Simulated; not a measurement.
Run report: Sn3W, single-point calculation

System: Sn3W (Fm-3m, 4 atoms in the cell).
Method: DFT, PBE, plane waves, PAW, Ueff = 4 eV on W f.

The structure was made by a generator, so it may or may not be a known phase.

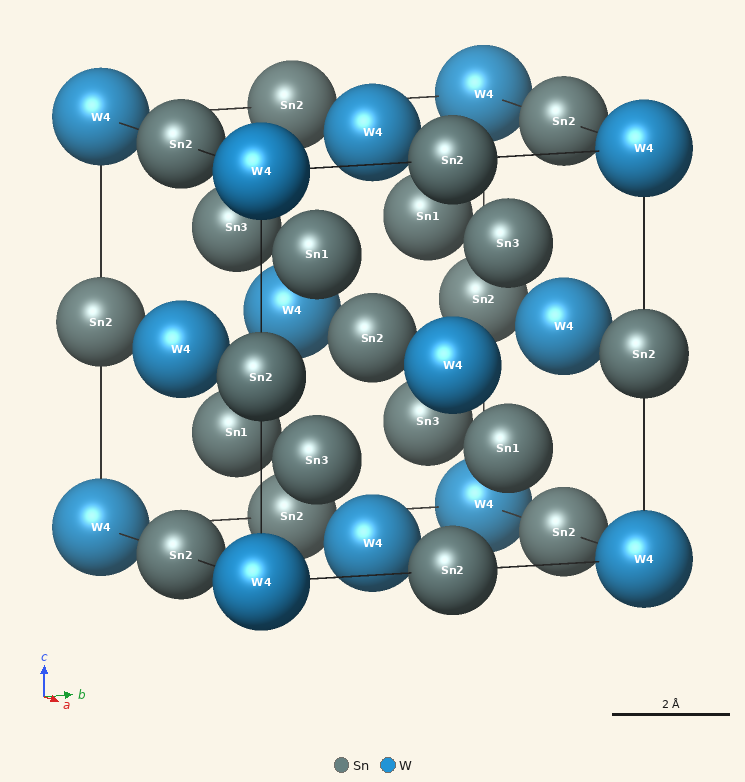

**Figure 1.** The input geometry (spheres-only view of the cell 4 times as large as that of the calculation, set on its symmetry axes, seen slightly off an axis; atoms are numbered from 1 in the order of the input). An atom can appear more than once, as a periodic image.

### Input file
```yaml
crystal:
  lattice:
    - [0.0, 3.5519702657, 3.5519702657]
    - [3.5519702657, 0.0, 3.5519702657]
    - [3.5519702657, 3.5519702657, 0.0]
  atoms:
    - { symbol: Sn, position: [0.25, 0.25, 0.25] }
    - { symbol: Sn, position: [0.5, 0.5, 0.5] }
    - { symbol: Sn, position: [0.75, 0.75, 0.75] }
    - { symbol: W, position: [0.0, 0.0, 0.0] }
basis:
  ecutwfc: 420
kpoints:
  mp_grid: { grid: [12, 12, 12] }
hamiltonian:
  xc: pbe
  hubbard: { sites: [{ species: W, l: f, u_eff: 4.0 }] }
scf:
  occupations: { method: gaussian, width: 0.1 }
  max_iter: 80
output:
  forces: true
  eigenvalues: true
  stress: true
```

Run on 1 thread of Intel Xeon @ 2.50GHz (Skylake/Cascade Lake), 189 GiB of memory available, shared host.

Launched with:
```bash
dft run input.yaml --threads 1 --pin off --max-ram 2560MiB --backend cpu --events-out ev --progress --plain --runs-dir out
```

### Output
```
Error: inconsistent input (hamiltonian.hubbard.sites[].l, hamiltonian.hubbard.sites[].shell): hamiltonian.hubbard: the W pseudopotential carries no l=3 pseudo-atomic shell — pick an l its table provides
```

### What the run reported

```tsv
quantity	value
outcome	refused by the program
space group (tolerance 0.01 Å)	Fm-3m (225)
```

### What went wrong

A setting was made wrong on purpose: a U on a shell that isn't there (`hamiltonian.hubbard`). The program refused the input: “inconsistent input (hamiltonian.hubbard.sites[].l, hamiltonian.hubbard.sites[].shell): hamiltonian.hubbard: the W pseudopotential carries no l=3 pseudo-atomic shell — pick an l its table provides”

Time and hardware: the run behind this (4 atoms in its input) lasted 0.39 s of wall time on one thread of Intel Xeon at 2.5 GHz (Skylake/Cascade Lake). The machine was shared with other jobs. The program was a development build.
